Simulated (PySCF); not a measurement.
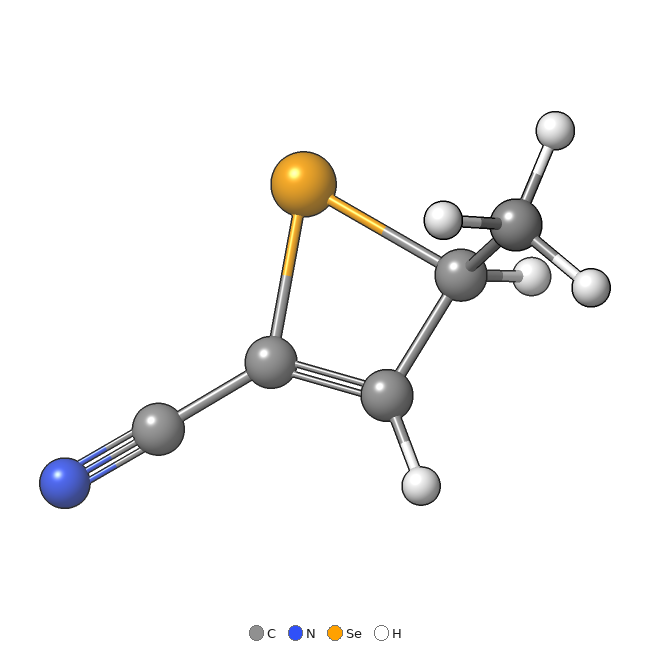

A ball-and-stick model of a molecule. Double and triple bonds are drawn as two and three sticks.

The computed structure is the end point of a GFN2-xTB optimisation. No frequency run is at hand to confirm it as a minimum.

Identify the structure.

It has 12 atoms: 5 carbon, 5 hydrogen, 1 nitrogen and 1 selenium (C5H5NSe). Its SMILES string is `C[C@H]1C=C(C#N)[Se]1`. Independent rings (smallest set): 1 of 4 members. Among its groups: nitrile, alkene. The point group is C1. Coordination, clear cases only: 1 C tetrahedral; 2 C trigonal planar; 1 C linear; 1 Se bent.

The parts below concern this one geometry. Atoms keep their numbers from picture to picture.

Geometry

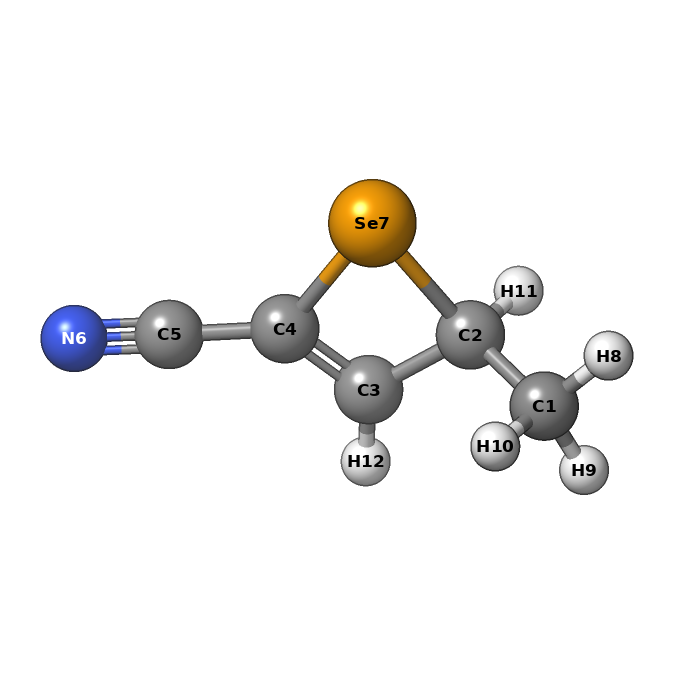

Numbered structure. No frequency run is at hand to confirm it as a minimum.

Give these bond angles: C1–C2–C3, C1–C2–H11, C2–C1–H9, C2–C1–H10, C2–C3–C4, C2–C3–H12, C2–Se7–C4, C3–C4–C5, C3–C4–Se7, C4–C3–H12, C4–C5–N6, C5–C4–Se7.

| angle | degrees |
| --- | --- |
| C1–C2–C3 | 116.5 |
| C1–C2–H11 | 111.6 |
| C2–C1–H9 | 109.5 |
| C2–C1–H10 | 110.5 |
| C2–C3–C4 | 103.7 |
| C2–C3–H12 | 126.8 |
| C2–Se7–C4 | 68.3 |
| C3–C4–C5 | 133.2 |
| C3–C4–Se7 | 98.5 |
| C4–C3–H12 | 129.5 |
| C4–C5–N6 | 179.3 |
| C5–C4–Se7 | 128.3 |

Dipole moment

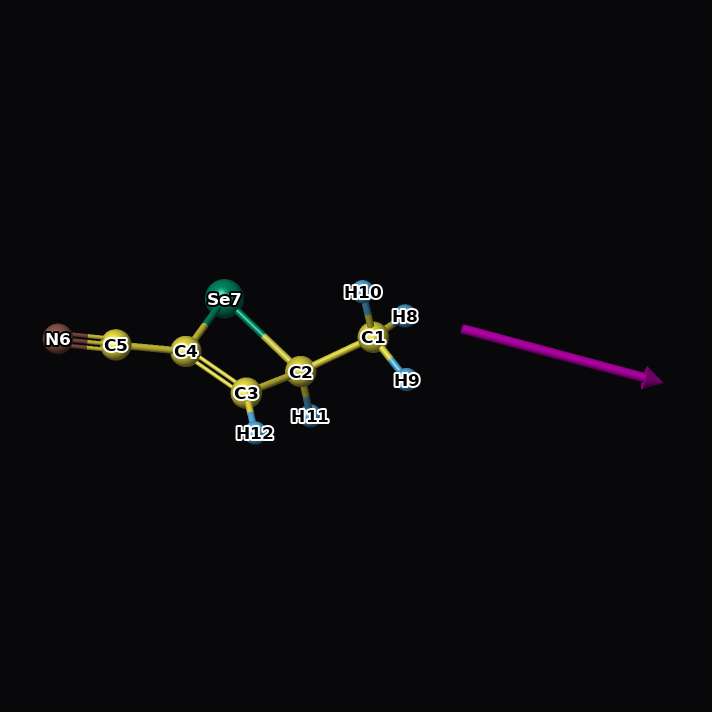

The arrow beside the molecule shows the direction of the dipole moment, from the negative to the positive end (its length means nothing). No frequency run is at hand to confirm it as a minimum. Level of theory: CAM-B3LYP/def2-SVPD, gas phase (PySCF 2.14.0).

> Estimate the dipole moment.

5.09 D; it points from the side of N6 to the side of H8, H9 (the outermost atoms at the two ends).

Excitation

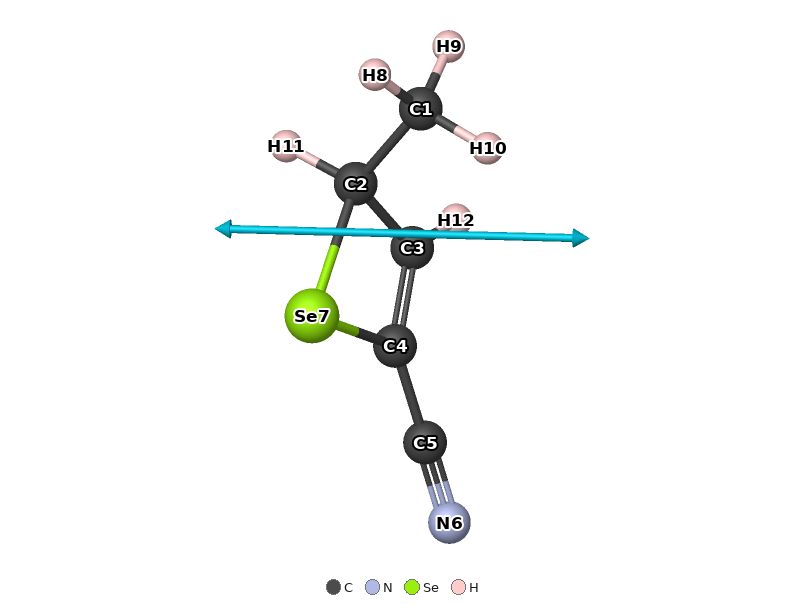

The double arrow shows the direction of the transition dipole to excited singlet state 7 (its length means nothing). No frequency run is at hand to confirm it as a minimum. Properties computed with TDDFT CAM-B3LYP/def2-SVPD, vertical, gas phase, core orbitals frozen in the response (PySCF 2.14.0).

> Give its energy, strength and character.

6.33 eV (196 nm), oscillator strength 0.039, mainly HOMO → LUMO+3 (weight 0.84); transition dipole 1.27 D.

Polarisability

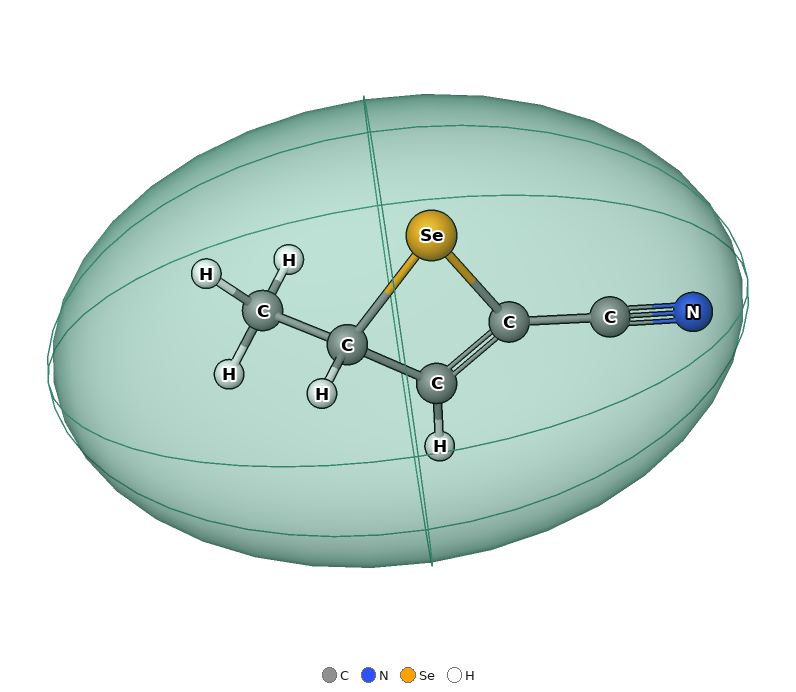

The ellipsoid shows the static dipole polarisability: its half-axes are proportional to the principal values. No frequency run is at hand to confirm it as a minimum. Computed with CAM-B3LYP/def2-SVPD (PySCF 2.14.0).

> Give the principal values, the mean and the anisotropy.

Principal values 63.5, 88.6, 116.9 bohr³; mean 89.7 bohr³ (13.29 Å³); anisotropy 46.2 bohr³, so the longest axis is 1.84 times the shortest.

The geometry is semi-empirical. Around Se such bond lengths and angles can be off by a tenth of an ångström or more and by several degrees, and values that hang on the shape move with them.

Run time: the TDDFT CAM-B3LYP/def2-SVPD run behind this (12 atoms in its input) needed 80 s of wall time on one thread of AMD EPYC, with a peak memory of 0.93 GiB. The host was shared with other jobs, which can slow a run.
